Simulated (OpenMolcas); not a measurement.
**One shape, several levels: BNH4 (SMILES BN)**

Wanted: a comparison of 3 runs (PBE/STO-3G, SVWN5/STO-3G, MP2/STO-3G) of BNH4. 

Program for the calculation: OpenMolcas 26.06.

1 further run of the same task is left out (set aside as unsound or not needed).

### Step 1. The system as given

BNH4: 6 atoms, total charge 0, spin state singlet. As SMILES, `BN`. The N2–H5 distance was set to 1.257 Å, away from the relaxed value.

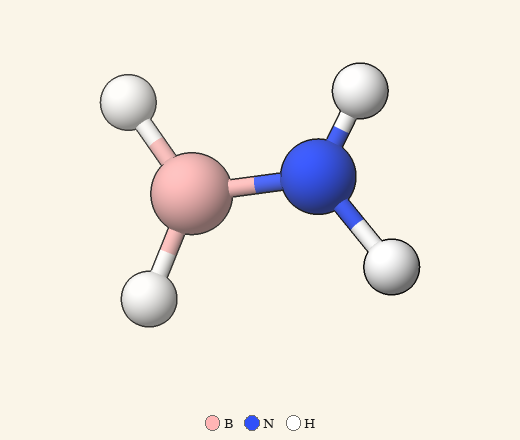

The structure, seen from a chosen angle (boron pink, nitrogen blue, hydrogen white).

### Step 2. The energy at PBE/STO-3G (run 1)

Contents of job.inp:

```
* BH4N Kohn-Sham DFT
>>> EXPORT MOLCAS_PRINT=2
&gateway
baslib = $CurrDir
coord
6
angstrom
B       -0.061286      -0.838649       0.157270
N        0.213014       0.518351       0.193670
H        0.292714      -1.527049       1.070370
H       -0.645086      -1.287749      -0.786330
H       -0.121600       1.313700      -0.720800
H        0.698914       0.962351       0.954170
basis = STO-3G
group = NoSym
&seward
gridinput
Grid=UltraFine
End of Grid
&scf
ksdft = PBE
thresholds = 1e-10 1e-07 1e-07 1e-05
prorbitals = 1 1
```

The basis set STO-3G is read from a file made from the Basis Set Exchange's data (not shown).

Command:

```sh
$ export MOLCAS_MEM=1860
$ pymolcas job.inp > job.log
```

Log:

```text
--- Start Module: gateway ---
[...]
--- Stop Module: gateway /rc=_RC_ALL_IS_WELL_ ---
--- Start Module: seward ---
[...]
      Basis functions           14
--- Stop Module: seward /rc=_RC_ALL_IS_WELL_ ---
--- Start Module: scf ---
[...]
       Convergence after  12 Iterations
[...]
::    Total KS-DFT energy                             -80.8437420746
[...]
      Total spin, S                                     0.0000000000
[...]
      Total electronic charge=   16.000000
      Total            charge=   -0.000000
[...]
      Dipole Moment (debye):
      Origin of the operator (angstrom)=    0.0873   -0.0867    0.1709
                   X=  4.6643E-01               Y=  2.3560E+00               Z=  4.5194E-02           Total=  2.4021E+00
      Quadrupole Moment (debye*angstrom):
[...]
--- Stop Module: scf /rc=_RC_ALL_IS_WELL_ ---
[...]
```

Wall time 5.1 s (1 thread of Arm Neoverse V1, shared host); peak memory 0.37 GiB.

### Step 3. The energy at SVWN5/STO-3G (run 2)

Contents of job.input:

```
>>> EXPORT MOLCAS_PRINT=2

&GATEWAY
  BASLIB = $CurrDir
  COORD
  6
  angstrom
  B       -0.061286      -0.838649       0.157270
  N        0.213014       0.518351       0.193670
  H        0.292714      -1.527049       1.070370
  H       -0.645086      -1.287749      -0.786330
  H       -0.121600       1.313700      -0.720800
  H        0.698914       0.962351       0.954170
  BASIS = STO-3G
  GROUP = NoSym

&SEWARD
  GRIDINPUT
  Grid=UltraFine
  End of Grid

&SCF
  KSDFT = SVWN5
  THRESHOLDS = 1e-10 1e-07 1e-07 1e-05
  PRORBITALS = 1 1
```

The basis set STO-3G is read from a file made from the Basis Set Exchange's data (not shown).

Command:

```sh
$ export MOLCAS_MEM=1860
$ pymolcas job.input > job.log
```

Log:

```text
--- Start Module: gateway ---
[...]
--- Stop Module: gateway /rc=_RC_ALL_IS_WELL_ ---
--- Start Module: seward ---
[...]
      Basis functions           14
--- Stop Module: seward /rc=_RC_ALL_IS_WELL_ ---
--- Start Module: scf ---
[...]
       Convergence after  13 Iterations
[...]
::    Total KS-DFT energy                             -80.1825516416
[...]
      Total spin, S                                     0.0000000000
[...]
      Total electronic charge=   16.000000
      Total            charge=   -0.000000
[...]
      Dipole Moment (debye):
      Origin of the operator (angstrom)=    0.0873   -0.0867    0.1709
                   X=  4.6975E-01               Y=  2.4382E+00               Z=  2.2279E-02           Total=  2.4831E+00
      Quadrupole Moment (debye*angstrom):
[...]
--- Stop Module: scf /rc=_RC_ALL_IS_WELL_ ---
[...]
```

It took 4.5 s on 1 thread of Arm Neoverse V1, shared host; peak memory 0.37 GiB.

### Step 4. A single-point energy at MP2/STO-3G (run 3)

Contents of job.input:

```
&GATEWAY
BasLib
$CurrDir
Coord
6
angstrom
B       -0.061286      -0.838649       0.157270
N        0.213014       0.518351       0.193670
H        0.292714      -1.527049       1.070370
H       -0.645086      -1.287749      -0.786330
H       -0.121600       1.313700      -0.720800
H        0.698914       0.962351       0.954170
Basis
STO-3G
Group
NoSym
&SEWARD
&SCF
Thresholds
1e-10 1e-07 1e-07 1e-05
PrOrbitals
1 1
&MBPT2
Frozen
2
```

The basis set STO-3G is read from a file made from the Basis Set Exchange's data (not shown).

Command:

```sh
$ export MOLCAS_MEM=1860
$ pymolcas job.input > job.log
```

Log:

```text
--- Start Module: gateway ---
[...]
--- Stop Module: gateway /rc=_RC_ALL_IS_WELL_ ---
[...]
      Basis functions           14
[...]
--- Start Module: scf ---
[...]
       Convergence after  10 Iterations
[...]
::    Total SCF energy                                -80.4215285174
[...]
      Total spin, S                                     0.0000000000
[...]
      Total electronic charge=   16.000000
      Total            charge=   -0.000000
[...]
      Dipole Moment (debye):
      Origin of the operator (angstrom)=    0.0873   -0.0867    0.1709
                   X=  3.3858E-01               Y=  1.7843E+00               Z=  6.7261E-03           Total=  1.8161E+00
      Quadrupole Moment (debye*angstrom):
[...]
--- Stop Module: scf /rc=_RC_ALL_IS_WELL_ ---
--- Start Module: mbpt2 ---
[...]
WARNING!
Default frozen orbitals as non valence orbitals is overwritten by user input.
Default values:   2
[...]
       Reference weight ( Cref**2 )         =        0.95709
::    Total MBPT2 energy                              -80.5233828835
[...]
      Total MBPT2 calculations                           0.04      0.04
--- Stop Module: mbpt2 /rc=_RC_ALL_IS_WELL_ ---
[...]
```

Run time: 1.7 s. Hardware: 1 thread of Arm Neoverse V1, shared host; peak memory 0.37 GiB.

### Step 5. All runs side by side

| run | level | integration grid | frozen core orbitals | energy (Eh) | dipole moment (D) of the reference | HOMO energy (eV) | LUMO energy (eV) | wall time |
| --- | --- | --- | --- | --- | --- | --- | --- | --- |
| 1 | PBE/STO-3G | UltraFine | – | -80.843742 | 2.40 | -4.83 | 2.91 | 5.1 s |
| 2 | SVWN5/STO-3G | UltraFine | – | -80.182552 | 2.48 | -4.76 | 2.91 | 4.5 s |
| 3 | MP2/STO-3G | – | 2 | -80.523383 | 1.82 | -10.03 | 9.26 | 1.7 s |

### Step 6. What came out

```
                                          quantity         value
                               run 3: total energy  -80.52338 Eh
         run 3: dipole moment (mean-field density)        1.82 D
        run 3: HOMO energy (Hartree–Fock orbitals)     -10.03 eV
        run 3: LUMO energy (Hartree–Fock orbitals)       9.26 eV
      run 3: HOMO–LUMO gap (Hartree–Fock orbitals)      19.28 eV
run 3: correlation energy (2 core orbitals frozen)    -101.9 mEh
```

Totals of different functionals can't be ranked against each other. In runs 1, 2, 3 the basis is minimal, so the values are rough. All runs together took 11 s, the longest 5.1 s.
